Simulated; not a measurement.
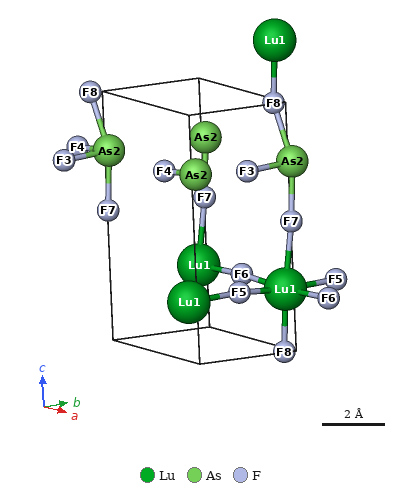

Figure 1. The input geometry (ball-and-stick view of the cell of the calculation, set on other vectors, seen at an oblique angle; bonded neighbours outside the cell are drawn too; atoms are numbered from 1 in the order of the input). An atom can appear more than once, as a periodic image.

Run report: LuAsF₆, geometry relaxation (part 1 of 3)

The run: geometry relaxation of LuAsF₆ (8 atoms in the cell). Method and program: DFT, PBEsol, plane waves, PAW, no spin polarisation.

The structure was built on a prototype by a generator; it need not be a known phase. Figures and captions count atoms from 1; the log counts them from 0 in places.

**Input**
```yaml
crystal:
  lattice:
    - [2.9910930485, -3.0661168231, -0.1479966953]
    - [2.9599204094, 3.0352982548, -0.1401333481]
    - [-0.3787465332, 0.0128365898, 8.2353510692]
  atoms:
    - { symbol: Lu, position: [1.0588790725, 1.0289033117, 0.7508087393] }
    - { symbol: As, position: [-0.0139322502, -0.0317799447, 0.2356599887] }
    - { symbol: F, position: [0.4111020752, 0.0148444454, 0.257369351] }
    - { symbol: F, position: [-0.0475135799, 0.3696625235, 0.261941097] }
    - { symbol: F, position: [0.5304018969, 1.0335498713, 0.7400534432] }
    - { symbol: F, position: [1.0591277048, 0.5289904059, 0.7390957235] }
    - { symbol: F, position: [0.0173174213, -0.0280093553, 0.4748377396] }
    - { symbol: F, position: [0.0314316233, 0.1040959489, 1.0110210462] }
kpoints:
  mp_grid: { grid: [4, 4, 2] }
hamiltonian:
  xc: pbesol
scf:
  occupations: { method: fermi_dirac, width: 0.05 }
relax:
  f_tol: 0.01
  cell: {}
  max_steps: 120
output:
  write_density: true
  write_potential: true
  elf: true
  volumetric_format: npy
```

Run on 4 threads of Intel Xeon (Granite Rapids), 32 GiB of memory available, shared host.

Run as:
```bash
dft run input.yaml --threads 4 --pin off --max-ram 4608MiB --backend cpu --events-out ev --progress --plain --runs-dir out
```

**What the program printed**
```
Engine: dft, x86_64-unknown-linux-gnu
Pseudopotentials: kind: paw
Pseudopotential: Lu, paw, valence charge 25, recommended cutoff 420 eV (normal), Lu.paw
Pseudopotential: As, paw, valence charge 15, recommended cutoff 420 eV (normal), As.paw
Pseudopotential: F, paw, valence charge 7, recommended cutoff 420 eV (normal), F.paw
Functional definition: PBEsol
  exchange = pbesol_x
  correlation = pbesol_c
Crystal: 8 atoms, lattice volume = 149.174 Å³
Basis set: ecut = 420 eV, 2893 PW (Γ), exchange–correlation on 60×60×120 points (8 copies of the dense FFT grid, shifted against one another)
Bands: 50, of which v1, the nominal top of the filled ones, is band 41 counted from 1 (40 counted from 0)
Symmetry: 1 space group operations
Space group: P1 (ITA 1), of the structure as read, at distance tolerance 5.3e-5 Å
k-points: 20 of 32 (time reversal used)
Non-local potential: Lu, projectors of the file, l = 0: 3, l = 1: 2, l = 2: 2, l = 3: 3
Non-local potential: As, projectors of the file, l = 0: 2, l = 1: 2, l = 2: 3, l = 3: 1
Non-local potential: F, projectors of the file, l = 0: 2, l = 1: 2, l = 2: 1
PAW form: soft (Blöchl's): semilocal exchange-correlation on the pseudo side does not see the compensation charge
PAW frozen core: Lu, regenerated for the run's functional, and the local potential with it (the file was generated under x = pbe(κ = 0.804, μ = 0.2195149727645171), c = pbe(β = 0.06672455060314922))
PAW frozen core: As, regenerated for the run's functional, and the local potential with it (the file was generated under x = pbe(κ = 0.804, μ = 0.2195149727645171), c = pbe(β = 0.06672455060314922))
PAW frozen core: F, regenerated for the run's functional, and the local potential with it (the file was generated under x = pbe(κ = 0.804, μ = 0.2195149727645171), c = pbe(β = 0.06672455060314922))
PAW one-centre angular grid: Lu, 590 points (default); XC on 64 Gauss nodes
PAW one-centre angular grid: As, 590 points (default); XC on 64 Gauss nodes
PAW one-centre angular grid: F, 110 points (default); XC on 64 Gauss nodes
Initial density: superposition of atomic densities (neutral atoms: chi_scale 0, normalization atom), corrected by the library's trained network
Initial wavefunctions: pseudopotential atomic-orbital guess
Functional: x = pbesol(κ = 0.804, μ = 0.12345679012345678), c = pbesol(β = 0.046)
SCF iter   1: F=—  HF=-24234.424481 eV  |F-HF|=—  |Δ(HF+E_count)|=         —  Δρ=1.17e-2  dr2=1.27e-1  ethr=1.77e-3  ⟨swp⟩=7.0  Hψ=4479  notcnv=0  defer=4
preconditioner: auto → Resta (q_TF=auto, 2.469 Å⁻¹)  ε∞=3.6  [insulator: Δε(μ)=4.544 eV  Ē_g=15.650 eV  σ=0.050 eV  W_gap=1.00  n_scr=38 (ndim 8)  ℏωp=25.4 eV  f_vac=0.367  D(μ)=0.00/eV (n_scr^D=0)  ε∞_Penn≈3.6]
SCF iter   2: F=—  HF=-24234.388297 eV  |F-HF|=—  |Δ(HF+E_count)|=   3.62e-2  Δρ=2.16e-3  dr2=4.87e-3  ethr=1.55e-4  ⟨swp⟩=2.9  Hψ=2075  notcnv=0  defer=45
SCF iter   3: F=—  HF=-24234.387386 eV  |F-HF|=—  |Δ(HF+E_count)|=   9.11e-4  Δρ=8.63e-4  dr2=1.50e-3  ethr=5.94e-6  ⟨swp⟩=2.0  Hψ=1744  notcnv=0  defer=45
SCF iter   4: F=—  HF=-24234.387243 eV  |F-HF|=—  |Δ(HF+E_count)|=   1.43e-4  Δρ=2.75e-4  dr2=1.54e-4  ethr=1.83e-6  ⟨swp⟩=2.0  Hψ=1533  notcnv=0  defer=45
SCF iter   5: F=—  HF=-24234.387216 eV  |F-HF|=—  |Δ(HF+E_count)|=   2.71e-5  Δρ=1.20e-4  dr2=4.18e-5  ethr=1.88e-7  ⟨swp⟩=2.0  Hψ=1762  notcnv=0  defer=45
SCF iter   6: F=—  HF=-24234.387244 eV  |F-HF|=—  |Δ(HF+E_count)|=   2.80e-5  Δρ=1.04e-4  dr2=1.58e-5  ethr=5.09e-8  ⟨swp⟩=2.5  Hψ=1949  notcnv=0  defer=45
SCF iter   7: F=—  HF=-24234.387230 eV  |F-HF|=—  |Δ(HF+E_count)|=   1.36e-5  Δρ=4.26e-5  dr2=2.54e-6  ethr=1.93e-8  ⟨swp⟩=2.4  Hψ=1785  notcnv=0  defer=45
SCF iter   8: F=—  HF=-24234.387230 eV  |F-HF|=—  |Δ(HF+E_count)|=   2.90e-7  Δρ=1.78e-5  dr2=5.65e-7  ethr=3.10e-9  ⟨swp⟩=2.0  Hψ=1697  notcnv=0  defer=45
SCF iter   9: F=—  HF=-24234.387231 eV  |F-HF|=—  |Δ(HF+E_count)|=   3.29e-7  Δρ=1.35e-5  dr2=1.99e-7  ethr=6.90e-10  ⟨swp⟩=2.1  Hψ=1780  notcnv=0  defer=45
SCF iter  10: F=-24234.387231 eV  HF=-24234.387231 eV  |F-HF|=1.41e-8  |Δ(HF+E_count)|=   1.01e-8  Δρ=2.93e-6  dr2=1.17e-8  ethr=1.22e-10  ⟨swp⟩=10.6  Hψ=8473  notcnv=0
SCF 1 converged in 10 iterations: F = -24234.387231 eV  dr2 = 1.17e-8
  greatest PAW one-centre occupation: 1.000 electrons in one spin orbital (limit 2), on the As atom at site 1 (counted from 0), in its partial waves of l = 2
relax step   1: F+E_penalty+E_count = -24234.38723063 eV  Δ(F+E_penalty+E_count) = +0.000e0 eV  max|allowed force component| = 1.413e0 eV/Å  Δτ_max = 0.0000 Å  P = +0.592 GPa  Ω = 149.174 Å³  (10 SCF iters, dr2 threshold 1.00e-7 eV, accepted)
Crystal: 8 atoms, lattice volume = 149.203 Å³
Basis set: ecut = 420 eV, 2901 PW (Γ), exchange–correlation on 60×60×120 points (8 copies of the dense FFT grid, shifted against one another)
Initial density: handed on by an earlier stage of this run
Initial wavefunctions: those handed on with the density
iter 1 solved again at ethr=5.13e-4 eV; its pass at ethr=3.10e-3 eV (dr2=4.20e-1 eV) is discarded
SCF iter   1: F=—  HF=-24234.773439 eV  |F-HF|=—  |Δ(HF+E_count)|=         —  Δρ=2.04e-2  dr2=4.22e-1  ethr=5.13e-4  ⟨swp⟩=2.1  Hψ=6569  notcnv=0
preconditioner: auto → Resta (q_TF=auto, 2.469 Å⁻¹)  ε∞=3.6  [insulator: Δε(μ)=4.588 eV  Ē_g=15.779 eV  σ=0.050 eV  W_gap=1.00  n_scr=38 (ndim 8)  ℏωp=25.4 eV  f_vac=0.368  D(μ)=0.00/eV (n_scr^D=0)  ε∞_Penn≈3.6]
SCF iter   2: F=—  HF=-24234.651426 eV  |F-HF|=—  |Δ(HF+E_count)|=   1.22e-1  Δρ=7.33e-3  dr2=3.57e-2  ethr=5.13e-4  ⟨swp⟩=4.8  Hψ=2254  notcnv=0
SCF iter   3: F=—  HF=-24234.645604 eV  |F-HF|=—  |Δ(HF+E_count)|=   5.82e-3  Δρ=3.44e-3  dr2=5.62e-3  ethr=4.35e-5  ⟨swp⟩=4.1  Hψ=2866  notcnv=0
SCF iter   4: F=—  HF=-24234.648172 eV  |F-HF|=—  |Δ(HF+E_count)|=   2.57e-3  Δρ=2.33e-3  dr2=4.83e-3  ethr=6.86e-6  ⟨swp⟩=3.3  Hψ=2421  notcnv=0  defer=12
SCF iter   5: F=—  HF=-24234.646699 eV  |F-HF|=—  |Δ(HF+E_count)|=   1.47e-3  Δρ=4.37e-4  dr2=2.96e-4  ethr=5.89e-6  ⟨swp⟩=2.1  Hψ=1983  notcnv=0  defer=13
SCF iter   6: F=—  HF=-24234.646611 eV  |F-HF|=—  |Δ(HF+E_count)|=   8.84e-5  Δρ=1.64e-4  dr2=1.09e-4  ethr=3.61e-7  ⟨swp⟩=3.0  Hψ=2494  notcnv=0  defer=13
SCF iter   7: F=—  HF=-24234.646599 eV  |F-HF|=—  |Δ(HF+E_count)|=   1.16e-5  Δρ=1.13e-4  dr2=3.01e-5  ethr=1.33e-7  ⟨swp⟩=2.0  Hψ=1778  notcnv=0  defer=13
SCF iter   8: F=—  HF=-24234.646596 eV  |F-HF|=—  |Δ(HF+E_count)|=   3.90e-6  Δρ=6.98e-5  dr2=5.42e-6  ethr=3.68e-8  ⟨swp⟩=2.0  Hψ=1683  notcnv=0  defer=13
SCF iter   9: F=—  HF=-24234.646595 eV  |F-HF|=—  |Δ(HF+E_count)|=   6.88e-7  Δρ=3.31e-5  dr2=1.07e-6  ethr=6.61e-9  ⟨swp⟩=2.2  Hψ=1796  notcnv=0  defer=13
SCF iter  10: F=-24234.646595 eV  HF=-24234.646595 eV  |F-HF|=5.35e-8  |Δ(HF+E_count)|=   1.43e-7  Δρ=6.39e-6  dr2=8.09e-8  ethr=9.76e-10  ⟨swp⟩=12.9  Hψ=11361  notcnv=0
SCF 2 converged in 10 iterations: F = -24234.646595 eV  dr2 = 8.09e-8
[... from here on the iterations of each SCF are left out, up to the last one ...]
relax step   2: F+E_penalty+E_count = -24234.64659506 eV  Δ(F+E_penalty+E_count) = -2.594e-1 eV  max|allowed force component| = 6.345e-1 eV/Å  Δτ_max = 0.1072 Å  P = +0.546 GPa  Ω = 149.203 Å³  energy of the carried Pulay correction = -9.793e-5 eV  (10 SCF iters, dr2 threshold 8.00e-7 eV, accepted)
Crystal: 8 atoms, lattice volume = 149.835 Å³
Basis set: ecut = 420 eV, 2905 PW (Γ), exchange–correlation on 60×60×120 points (8 copies of the dense FFT grid, shifted against one another)
preconditioner: auto → Resta (q_TF=auto, 2.468 Å⁻¹)  ε∞=3.6  [insulator: Δε(μ)=4.663 eV  Ē_g=15.722 eV  σ=0.050 eV  W_gap=1.00  n_scr=40 (ndim 8)  ℏωp=25.4 eV  f_vac=0.368  D(μ)=0.00/eV (n_scr^D=0)  ε∞_Penn≈3.6]
SCF 3 converged in 9 iterations: F = -24234.694213 eV  dr2 = 4.26e-7
relax step   3: F+E_penalty+E_count = -24234.69421260 eV  Δ(F+E_penalty+E_count) = -4.762e-2 eV  max|allowed force component| = 2.406e-1 eV/Å  Δτ_max = 0.2000 Å  P = +0.037 GPa  Ω = 149.835 Å³  energy of the carried Pulay correction = -2.242e-3 eV  (9 SCF iters, dr2 threshold 8.00e-7 eV, accepted)
Crystal: 8 atoms, lattice volume = 150.597 Å³
Basis set: ecut = 420 eV, 2929 PW (Γ), exchange–correlation on 60×60×120 points (8 copies of the dense FFT grid, shifted against one another)
preconditioner: auto → Resta (q_TF=auto, 2.465 Å⁻¹)  ε∞=3.6  [insulator: Δε(μ)=4.728 eV  Ē_g=15.727 eV  σ=0.050 eV  W_gap=1.00  n_scr=38 (ndim 8)  ℏωp=25.3 eV  f_vac=0.370  D(μ)=0.00/eV (n_scr^D=0)  ε∞_Penn≈3.6]
SCF 4 converged in 8 iterations: F = -24234.703256 eV  dr2 = 9.36e-8
relax step   4: F+E_penalty+E_count = -24234.70325599 eV  Δ(F+E_penalty+E_count) = -9.043e-3 eV  max|allowed force component| = 1.487e-1 eV/Å  Δτ_max = 0.0792 Å  P = -0.099 GPa  Ω = 150.597 Å³  energy of the carried Pulay correction = -4.819e-3 eV  (8 SCF iters, dr2 threshold 8.00e-7 eV, accepted)
Crystal: 8 atoms, lattice volume = 150.987 Å³
Basis set: ecut = 420 eV, 2943 PW (Γ), exchange–correlation on 60×60×120 points (8 copies of the dense FFT grid, shifted against one another)
preconditioner: auto → Resta (q_TF=auto, 2.464 Å⁻¹)  ε∞=3.6  [insulator: Δε(μ)=4.607 eV  Ē_g=15.744 eV  σ=0.050 eV  W_gap=1.00  n_scr=38 (ndim 8)  ℏωp=25.3 eV  f_vac=0.371  D(μ)=0.00/eV (n_scr^D=0)  ε∞_Penn≈3.6]
SCF 5 converged in 8 iterations: F = -24234.707087 eV  dr2 = 1.26e-7
relax step   5: F+E_penalty+E_count = -24234.70708738 eV  Δ(F+E_penalty+E_count) = -3.831e-3 eV  max|allowed force component| = 1.438e-1 eV/Å  Δτ_max = 0.1260 Å  P = +0.221 GPa  Ω = 150.987 Å³  energy of the carried Pulay correction = -6.129e-3 eV  (8 SCF iters, dr2 threshold 8.00e-7 eV, accepted)
Crystal: 8 atoms, lattice volume = 151.244 Å³
Basis set: ecut = 420 eV, 2953 PW (Γ), exchange–correlation on 60×60×120 points (8 copies of the dense FFT grid, shifted against one another)
preconditioner: auto → Resta (q_TF=auto, 2.464 Å⁻¹)  ε∞=3.6  [insulator: Δε(μ)=4.683 eV  Ē_g=15.731 eV  σ=0.050 eV  W_gap=1.00  n_scr=38 (ndim 8)  ℏωp=25.3 eV  f_vac=0.372  D(μ)=0.00/eV (n_scr^D=0)  ε∞_Penn≈3.6]
SCF 6 converged in 6 iterations: F = -24234.708816 eV  dr2 = 6.28e-7
relax step   6: F+E_penalty+E_count = -24234.70881588 eV  Δ(F+E_penalty+E_count) = -1.728e-3 eV  max|allowed force component| = 3.324e-2 eV/Å  Δτ_max = 0.0228 Å  P = -0.065 GPa  Ω = 151.244 Å³  energy of the carried Pulay correction = -6.994e-3 eV  (6 SCF iters, dr2 threshold 8.00e-7 eV, accepted)
Crystal: 8 atoms, lattice volume = 150.784 Å³
Basis set: ecut = 420 eV, 2939 PW (Γ), exchange–correlation on 60×60×120 points (8 copies of the dense FFT grid, shifted against one another)
preconditioner: auto → Resta (q_TF=auto, 2.465 Å⁻¹)  ε∞=3.6  [insulator: Δε(μ)=4.726 eV  Ē_g=15.738 eV  σ=0.050 eV  W_gap=1.00  n_scr=38 (ndim 8)  ℏωp=25.3 eV  f_vac=0.370  D(μ)=0.00/eV (n_scr^D=0)  ε∞_Penn≈3.6]
SCF 7 converged in 8 iterations: F = -24234.711175 eV  dr2 = 5.78e-8
relax step   7: F+E_penalty+E_count = -24234.71117535 eV  Δ(F+E_penalty+E_count) = -2.359e-3 eV  max|allowed force component| = 1.405e-2 eV/Å  Δτ_max = 0.0313 Å  P = -0.004 GPa  Ω = 150.784 Å³  energy of the carried Pulay correction = -5.447e-3 eV  (8 SCF iters, dr2 threshold 6.90e-8 eV, accepted)
Crystal: 8 atoms, lattice volume = 150.742 Å³
Basis set: ecut = 420 eV, 2937 PW (Γ), exchange–correlation on 60×60×120 points (8 copies of the dense FFT grid, shifted against one another)
preconditioner: auto → Resta (q_TF=auto, 2.465 Å⁻¹)  ε∞=3.6  [insulator: Δε(μ)=4.735 eV  Ē_g=15.737 eV  σ=0.050 eV  W_gap=1.00  n_scr=38 (ndim 8)  ℏωp=25.3 eV  f_vac=0.370  D(μ)=0.00/eV (n_scr^D=0)  ε∞_Penn≈3.6]
SCF 8 converged in 7 iterations: F = -24234.711388 eV  dr2 = 1.03e-8
relax step   8: F+E_penalty+E_count = -24234.71138818 eV  Δ(F+E_penalty+E_count) = -2.128e-4 eV  max|allowed force component| = 5.068e-3 eV/Å  Δτ_max = 0.0062 Å  P = +0.001 GPa  Ω = 150.742 Å³  energy of the carried Pulay correction = -5.305e-3 eV  (7 SCF iters, dr2 threshold 1.23e-8 eV, accepted)
Initial wavefunctions: pseudopotential atomic-orbital guess (no wavefunctions were taken with the density)
preconditioner: auto → Resta (q_TF=auto, 2.465 Å⁻¹)  ε∞=3.6  [insulator: Δε(μ)=4.735 eV  Ē_g=15.735 eV  σ=0.050 eV  W_gap=1.00  n_scr=38 (ndim 8)  ℏωp=25.3 eV  f_vac=0.370  D(μ)=0.00/eV (n_scr^D=0)  ε∞_Penn≈3.6]
SCF 9 converged in 7 iterations: F = -24234.717869 eV  dr2 = 6.50e-11
relax step   9: F+E_penalty+E_count = -24234.71786865 eV  Δ(F+E_penalty+E_count) = -6.480e-3 eV  max|allowed force component| = 5.247e-3 eV/Å  Δτ_max = 0.0000 Å  P = +0.090 GPa  Ω = 150.742 Å³  stress off target by 1.81e-1 GPa  SCF on the basis re-selected at this cell (its energy is not comparable with the rows above)  (7 SCF iters)
basis re-selected at this cell: Δ(F+E_penalty+E_count) = -6.480e-3 eV, ΔP = +0.090 GPa vs the last step (what re-selecting the basis moved, of the pressure what is left beyond the Pulay correction that the steps carried, after the strain that the cell walked since its last selection, with what the two solves' SCF thresholds leave and, on support functions, any second-order correction that the steps lacked; it is no measure of the basis error at this ecutwfc). This SCF's stress stands 1.81e-1 GPa from its target on what of the cell is left free (relax.cell.stress_tol is 5.00e-2 GPa) and its largest allowed force component is 5.25e-3 eV/Å (relax.f_tol is 1.00e-2 eV/Å): not within both, so this SCF does not close the relaxation
Crystal: 8 atoms, lattice volume = 150.792 Å³
Basis set: ecut = 420 eV, 2941 PW (Γ), exchange–correlation on 60×60×120 points (8 copies of the dense FFT grid, shifted against one another)
preconditioner: auto → Resta (q_TF=auto, 2.465 Å⁻¹)  ε∞=3.6  [insulator: Δε(μ)=4.761 eV  Ē_g=15.731 eV  σ=0.050 eV  W_gap=1.00  n_scr=40 (ndim 8)  ℏωp=25.3 eV  f_vac=0.370  D(μ)=0.00/eV (n_scr^D=0)  ε∞_Penn≈3.6]
SCF 10 converged in 7 iterations: F = -24234.717959 eV  dr2 = 1.59e-8
relax step  10: F+E_penalty+E_count = -24234.71795851 eV  Δ(F+E_penalty+E_count) = -8.986e-5 eV  max|allowed force component| = 3.575e-3 eV/Å  Δτ_max = 0.0067 Å  P = +0.015 GPa  Ω = 150.792 Å³  energy of the carried Pulay correction = -1.753e-4 eV  (7 SCF iters, dr2 threshold 8.21e-8 eV, accepted)
preconditioner: auto → Resta (q_TF=auto, 2.465 Å⁻¹)  ε∞=3.6  [insulator: Δε(μ)=4.760 eV  Ē_g=15.732 eV  σ=0.050 eV  W_gap=1.00  n_scr=40 (ndim 8)  ℏωp=25.3 eV  f_vac=0.370  D(μ)=0.00/eV (n_scr^D=0)  ε∞_Penn≈3.6]
SCF 11 converged in 7 iterations: F = -24234.718134 eV  dr2 = 5.06e-11
```

Cost: the PBEsol relaxation behind this (8 atoms in its input) took 29 s of wall time on 4 threads of Intel Xeon 6975P-C (Granite Rapids). The machine was shared, so the time is rough. The program was a development build.
